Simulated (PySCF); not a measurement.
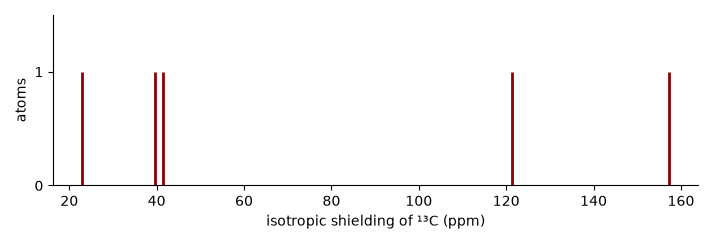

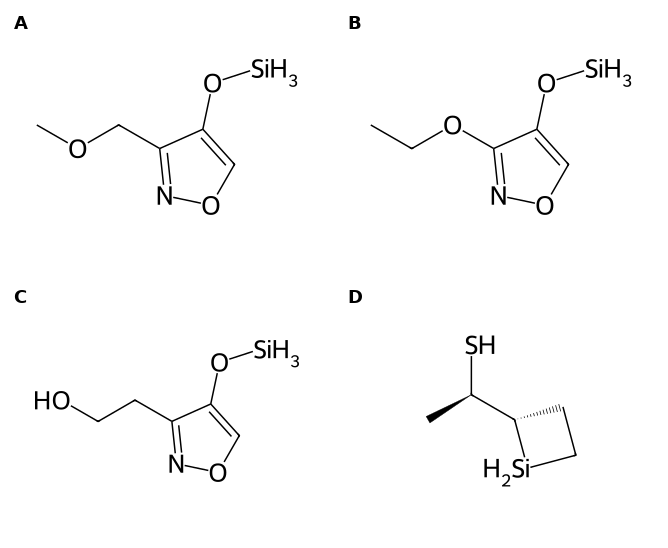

The sticks are computed shieldings of one of the molecules, for one fixed geometry (GFN2-xTB) with near-equal lines merged to their mean. Low shielding means a high chemical shift. Method: GIAO PBE0/pcSseg-1 NMR shielding, non-relativistic, gas phase (PySCF 2.14.0).

Match the spectrum to a structure.

C, `OCCc1nocc1O[SiH3]`. Its 5 C atoms give lines at 23.0, 39.6, 41.5, 121.4, 157.2 ppm.

The geometry is semi-empirical. Around Si such bond lengths and angles can be off by a tenth of an ångström or more and by several degrees, and values that hang on the shape move with them.

Run times: 4 timed runs behind this (PBE0/pcSseg-1 NMR shielding; inputs of 19 atoms) took 60 s to 1.7 min of wall time each, on one thread of Arm Neoverse N1. The hosts were shared, so the times are rough.
